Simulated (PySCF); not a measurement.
# C₃H₁₀OSi: core binding energies at several levels of theory, part 4 of 4

PySCF 2.14.0. Atoms count from 0. The steps go on from the part before.

## Step 10: Core-electron binding energies: SCAN, non-relativistic

The job: settings as JSON, then the geometry in Å.

```
{"job": {"kind": "xps", "x2c": false}, "charge": 0, "multiplicity": 1}
C      2.442557    -0.219447    -0.335931
Si     0.750384     0.601167    -0.417803
C     -0.606738    -0.668112    -0.043150
C     -2.000655    -0.181407    -0.420690
O     -2.251910     1.134339     0.004782
H      2.620962    -0.652197     0.661200
H      2.526869    -1.029382    -1.077318
H      3.244230     0.508087    -0.535552
H      0.709356     1.718925     0.576603
H      0.527391     1.172362    -1.783444
H     -0.377187    -1.609133    -0.572923
H     -0.559452    -0.913347     1.034463
H     -2.773150    -0.882037    -0.044010
H     -2.100272    -0.164631    -1.517772
H     -2.162253     1.161763     0.963541
```

With the program's defaults for keys left out, this is: delta-SCF UKS SCAN, pcX-2 on the ionised atom, pcseg-1 elsewhere, non-relativistic.

The program printed:

```text
ground state, core basis on atom 0 (C), 155 functions
  cycle   1  E = -484.80787526  |g| = 7.21e-01
  cycle   2  E = -484.66760958  |g| = 1.08e+00
  cycle   3  E = -484.92155923  |g| = 1.21e-01
  cycle   4  E = -484.92400960  |g| = 5.07e-02
  cycle   5  E = -484.92460260  |g| = 8.14e-03
  cycle   6  E = -484.92462040  |g| = 1.86e-03
  cycle   7  E = -484.92462068  |g| = 6.56e-04
  cycle   8  E = -484.92462062  |g| = 2.45e-04
  E(ground) = -484.96565093 Eh
hole in C 1s of atom 0
  cycle   1  E = -473.70142601  |g| = 1.50e+00
  cycle   2  E = -472.37517365  |g| = 1.98e+00
  cycle   3  E = -474.09636563  |g| = 6.11e-01
  cycle   4  E = -474.23046531  |g| = 3.10e-01
  cycle   5  E = -474.26389093  |g| = 9.39e-02
  cycle   6  E = -474.26676880  |g| = 3.73e-02
  cycle   7  E = -474.26744423  |g| = 9.18e-03
  cycle   8  E = -474.26750242  |g| = 3.30e-03
  cycle   9  E = -474.26751079  |g| = 1.81e-03
  cycle  10  E = -474.26751337  |g| = 7.60e-04
  cycle  11  E = -474.26751397  |g| = 1.81e-04
  E(ion) = -474.30742934 Eh   <S^2> = 0.7675   hole on atom = 1.000   binding energy = 290.025 eV
ground state, core basis on atom 1 (Si), 166 functions
  cycle   1  E = -484.96300389  |g| = 2.52e-02
  cycle   2  E = -484.96298112  |g| = 1.77e-02
  cycle   3  E = -484.96304785  |g| = 7.96e-03
  cycle   4  E = -484.96306541  |g| = 1.57e-03
  cycle   5  E = -484.96306580  |g| = 2.89e-04
  E(ground) = -484.96341077 Eh
hole in Si 1s of atom 1
  cycle   1  E = -416.22333908  |g| = 4.32e+00
  cycle   2  E = -416.37754068  |g| = 2.09e+00
  cycle   3  E = -416.99198426  |g| = 6.91e-01
  cycle   4  E = -417.24851610  |g| = 2.28e-01
  cycle   5  E = -417.27402746  |g| = 7.37e-02
  cycle   6  E = -417.27567712  |g| = 3.52e-02
  cycle   7  E = -417.27607604  |g| = 1.28e-02
  cycle   8  E = -417.27614790  |g| = 3.99e-03
  cycle   9  E = -417.27615610  |g| = 6.61e-04
  cycle  10  E = -417.27615579  |g| = 2.59e-04
  E(ion) = -417.28345958 Eh   <S^2> = 0.7523   hole on atom = 1.000   binding energy = 1841.665 eV
hole in Si 2p of atom 1
  cycle   1  E = -480.71363448  |g| = 1.23e+00
  cycle   2  E = -480.60805608  |g| = 1.07e+00
  cycle   3  E = -481.00749670  |g| = 2.23e-01
  cycle   4  E = -481.03504606  |g| = 7.40e-02
  cycle   5  E = -481.03693638  |g| = 3.93e-02
  cycle   6  E = -481.03755601  |g| = 9.64e-03
  cycle   7  E = -481.03758133  |g| = 5.02e-03
  cycle   8  E = -481.03759296  |g| = 5.10e-04
  cycle   9  E = -481.03759437  |g| = 2.26e-04
  E(ion) = -481.04972504 Eh   <S^2> = 0.7520   hole on atom = 1.002   binding energy = 106.497 eV
  2p3/2 = 106.285 eV   2p1/2 = 106.901 eV
ground state, core basis on atom 2 (C), 155 functions
  cycle   1  E = -484.92517790  |g| = 4.36e-02
  cycle   2  E = -484.92517759  |g| = 2.25e-02
  cycle   3  E = -484.92527542  |g| = 1.26e-02
  cycle   4  E = -484.92531561  |g| = 2.94e-03
  cycle   5  E = -484.92531714  |g| = 4.45e-04
  E(ground) = -484.96680422 Eh
hole in C 1s of atom 2
  cycle   1  E = -473.69254175  |g| = 1.51e+00
  cycle   2  E = -472.88899927  |g| = 1.91e+00
  cycle   3  E = -474.20463011  |g| = 3.91e-01
  cycle   4  E = -474.24072447  |g| = 2.64e-01
  cycle   5  E = -474.26594626  |g| = 5.45e-02
  cycle   6  E = -474.26697594  |g| = 1.24e-02
  cycle   7  E = -474.26703552  |g| = 7.25e-03
  cycle   8  E = -474.26706735  |g| = 1.69e-03
  cycle   9  E = -474.26706925  |g| = 7.98e-04
  cycle  10  E = -474.26707086  |g| = 3.04e-04
  E(ion) = -474.30741941 Eh   <S^2> = 0.7687   hole on atom = 1.000   binding energy = 290.057 eV
ground state, core basis on atom 3 (C), 155 functions
  cycle   1  E = -484.92742358  |g| = 4.00e-02
  cycle   2  E = -484.92740993  |g| = 1.62e-02
  cycle   3  E = -484.92741770  |g| = 1.53e-02
  cycle   4  E = -484.92747573  |g| = 2.16e-03
  cycle   5  E = -484.92747656  |g| = 7.81e-04
  cycle   6  E = -484.92747710  |g| = 4.72e-05
  E(ground) = -484.96854941 Eh
hole in C 1s of atom 3
  cycle   1  E = -473.63891769  |g| = 1.50e+00
  cycle   2  E = -471.84807914  |g| = 2.28e+00
  cycle   3  E = -474.04813471  |g| = 5.41e-01
  cycle   4  E = -474.15150233  |g| = 3.20e-01
  cycle   5  E = -474.19141303  |g| = 1.01e-01
  cycle   6  E = -474.19472600  |g| = 3.41e-02
  cycle   7  E = -474.19525488  |g| = 1.15e-02
  cycle   8  E = -474.19534461  |g| = 4.65e-03
  cycle   9  E = -474.19536552  |g| = 2.49e-03
  cycle  10  E = -474.19537194  |g| = 1.20e-03
  cycle  11  E = -474.19537335  |g| = 4.18e-04
  E(ion) = -474.23520124 Eh   <S^2> = 0.7731   hole on atom = 1.000   binding energy = 292.069 eV
ground state, core basis on atom 4 (O), 155 functions
  cycle   1  E = -484.95182886  |g| = 5.34e-02
  cycle   2  E = -484.95171569  |g| = 3.27e-02
  cycle   3  E = -484.95175938  |g| = 3.00e-02
  cycle   4  E = -484.95191365  |g| = 2.67e-03
  cycle   5  E = -484.95191446  |g| = 5.21e-04
  cycle   6  E = -484.95191530  |g| = 6.86e-05
  E(ground) = -484.99152209 Eh
hole in O 1s of atom 4
  cycle   1  E = -464.36480086  |g| = 2.21e+00
  cycle   2  E = -462.41994700  |g| = 2.62e+00
  cycle   3  E = -464.89742871  |g| = 7.03e-01
  cycle   4  E = -465.10241412  |g| = 3.46e-01
  cycle   5  E = -465.16456377  |g| = 9.61e-02
  cycle   6  E = -465.16889014  |g| = 2.23e-02
  cycle   7  E = -465.16916202  |g| = 7.93e-03
  cycle   8  E = -465.16919374  |g| = 2.89e-03
  cycle   9  E = -465.16919712  |g| = 1.00e-03
  cycle  10  E = -465.16919836  |g| = 2.41e-04
  E(ion) = -465.20944719 Eh   <S^2> = 0.7620   hole on atom = 1.000   binding energy = 538.298 eV
```

Run time: 31 s. Hardware: 1 thread of AMD EPYC 7R43, shared host; peak memory 0.6 GiB.

The holes in one table. −ε is the ground-state orbital energy:

| hole | stands for | environment | ΔSCF (eV; 2p as the shell's mean) | −ε (eV) | ⟨S²⟩ |
| --- | --- | --- | --- | --- | --- |
| C1s on C0 | C0 | methyl carbon bonded to Si | 290.02 | 273.1 | 0.768 |
| Si1s on Si1 | Si1 | silicon bonded to 2 C, 2 H | 1841.67 | 1788.7 | 0.752 |
| Si2p on Si1 | Si1 | silicon bonded to 2 C, 2 H | 106.49 | 95.7 | 0.752 |
| C1s on C2 | C2 | sp3 CH2 bonded to Si | 290.06 | 273.3 | 0.769 |
| C1s on C3 | C3 | sp3 CH2 bonded to O | 292.07 | 274.9 | 0.773 |
| O1s on O4 | O4 | alcohol oxygen | 538.30 | 516.3 | 0.762 |

With the spin-orbit splitting: Si1 2p3/2 106.28, 2p1/2 106.90 eV. The table gives each 2p level as the mean over the whole 2p shell (two parts 2p3/2, one part 2p1/2), which differs a little from the single hole in the log.

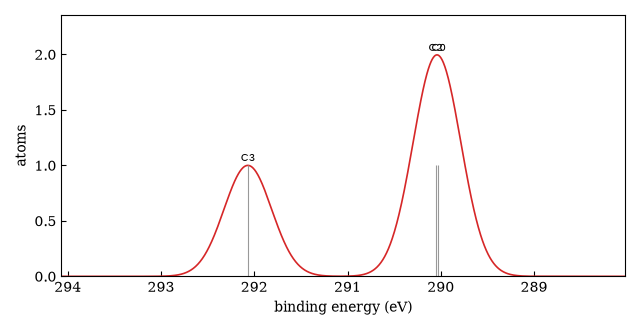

The C1s photoelectron lines, weighted by the number of atoms. Lines are broadened to a width of 0.60 eV (Gaussian).

## Step 11: Outcome

The summary covers parts 1 to 4.

| quantity | value |
| --- | --- |
| point group | C1 |
| rotational constants (main isotopes) | 9.52, 1.84, 1.66 GHz |
| C1s binding energies, SCAN/pcX-2 | C3 292.17, C2 290.16, C0 290.13 eV |
| Si1s binding energies, SCAN/pcX-2 | Si1 1846.01 eV |
| Si2p binding energies, SCAN/pcX-2 | Si1 106.44 eV |
| O1s binding energies, SCAN/pcX-2 | O4 538.68 eV |
| C1s binding energies, B3LYP/pcX-2 | C3 292.23, C2 290.21, C0 290.20 eV |
| Si1s binding energies, B3LYP/pcX-2 | Si1 1844.69 eV |
| Si2p binding energies, B3LYP/pcX-2 | Si1 106.45 eV |
| O1s binding energies, B3LYP/pcX-2 | O4 538.51 eV |
| C1s binding energies, PBE0/pcX-2 | C3 291.67, C2 289.71, C0 289.66 eV |
| Si1s binding energies, PBE0/pcX-2 | Si1 1843.84 eV |
| Si2p binding energies, PBE0/pcX-2 | Si1 106.10 eV |
| O1s binding energies, PBE0/pcX-2 | O4 538.00 eV |
| C1s binding energies, PBE/pcX-2 | C3 291.24, C2 289.33, C0 289.30 eV |
| Si1s binding energies, PBE/pcX-2 | Si1 1842.70 eV |
| Si2p binding energies, PBE/pcX-2 | Si1 105.78 eV |
| O1s binding energies, PBE/pcX-2 | O4 537.71 eV |
| C1s binding energies, HF/pcX-2 | C3 292.11, C2 289.95, C0 289.94 eV |
| Si1s binding energies, HF/pcX-2 | Si1 1846.88 eV |
| Si2p binding energies, HF/pcX-2 | Si1 105.89 eV |
| O1s binding energies, HF/pcX-2 | O4 538.06 eV |
| C1s binding energies, SCAN/pcX-1 | C3 292.18, C2 290.16, C0 290.13 eV |
| Si1s binding energies, SCAN/pcX-1 | Si1 1846.09 eV |
| Si2p binding energies, SCAN/pcX-1 | Si1 106.64 eV |
| O1s binding energies, SCAN/pcX-1 | O4 538.72 eV |
| C1s binding energies, SCAN/def2-TZVP | C3 292.54, C2 290.58, C0 290.55 eV |
| Si1s binding energies, SCAN/def2-TZVP | Si1 1849.85 eV |
| Si2p binding energies, SCAN/def2-TZVP | Si1 106.69 eV |
| O1s binding energies, SCAN/def2-TZVP | O4 539.31 eV |
| C1s binding energies, SCAN/pcX-2, non-relativistic | C3 292.07, C2 290.06, C0 290.02 eV |
| Si1s binding energies, SCAN/pcX-2, non-relativistic | Si1 1841.67 eV |
| Si2p binding energies, SCAN/pcX-2, non-relativistic | Si1 106.49 eV |
| O1s binding energies, SCAN/pcX-2, non-relativistic | O4 538.30 eV |

What this shows: Single values in the summary come from the first sound run of each kind (SCAN/pcX-2), which need not be the best level. The start of the PBE0/def2-SVP relaxation was shaken at random by about 0.01 Å, so part of the energy gained, and of the first lengths quoted, undoes that. The optimisation took 9 steps and gained 0.189 eV; among the close pairs (by a distance rule), C0–Si1 changed most, from 1.933 to 1.882 Å. At B3LYP/pcX-2: C3 (sp3 CH2 bonded to O) binds its C1s electron 2.03 eV more tightly than C0 (methyl carbon bonded to Si). At PBE0/pcX-2: C3 (sp3 CH2 bonded to O) binds its C1s electron 2.01 eV more tightly than C0 (methyl carbon bonded to Si). At PBE/pcX-2: The C1s levels kept as sound span 1.94 eV, from C0 (methyl carbon bonded to Si) up to C3 (sp3 CH2 bonded to O). At HF/pcX-2: The C1s levels kept as sound span 2.17 eV, from C0 (methyl carbon bonded to Si) up to C3 (sp3 CH2 bonded to O). At SCAN/def2-TZVP: The C1s levels kept as sound span 1.99 eV, from C0 (methyl carbon bonded to Si) up to C3 (sp3 CH2 bonded to O). At SCAN/pcX-2, non-relativistic: C3 (sp3 CH2 bonded to O) binds its C1s electron 2.04 eV more tightly than C0 (methyl carbon bonded to Si).
